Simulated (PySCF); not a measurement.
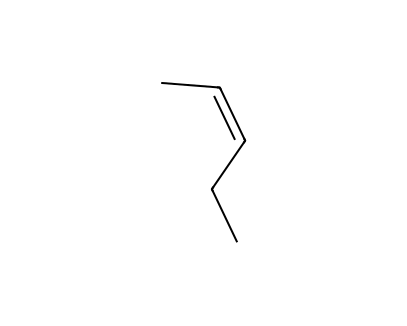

Structural formula above. The geometry was computed by an optimisation with PBE0-D3(BJ)/def2-SVP. No frequency run is at hand to confirm it as a minimum.

Describe the 3D structure.

Formula C5H10. As SMILES it reads `C/C=C\CC`. It has no ring. Among its groups: alkene. This geometry has C1 symmetry. Coordination: 3 C tetrahedral; 2 C trigonal planar.

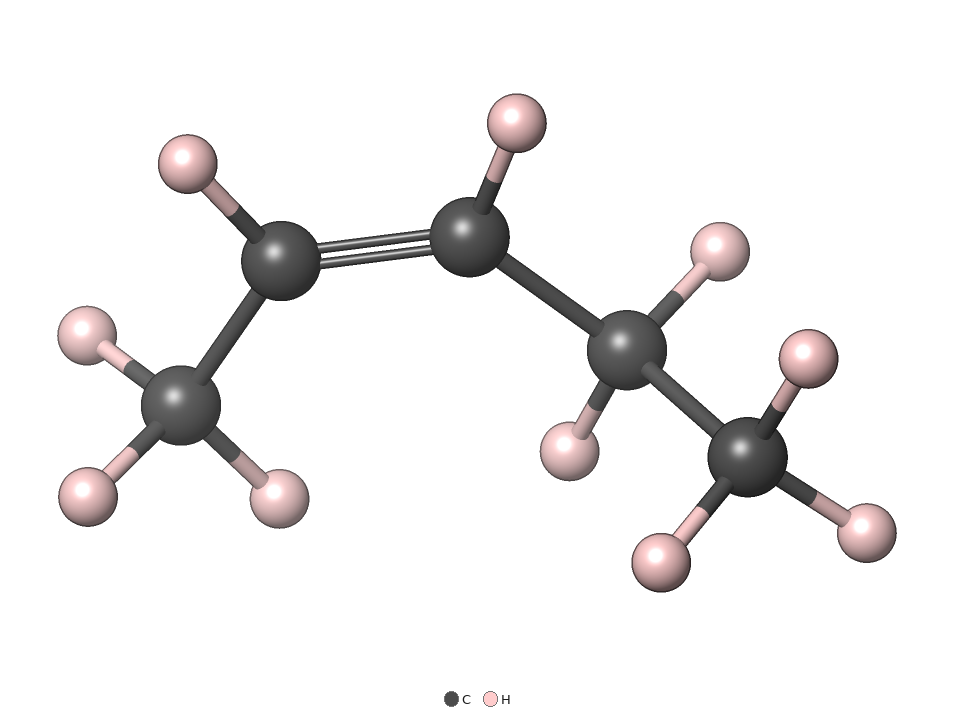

The PBE0-D3(BJ)/def2-SVP geometry optimisation behind this (15 atoms in its input) took 27 s of wall time on one thread (processor not recorded).
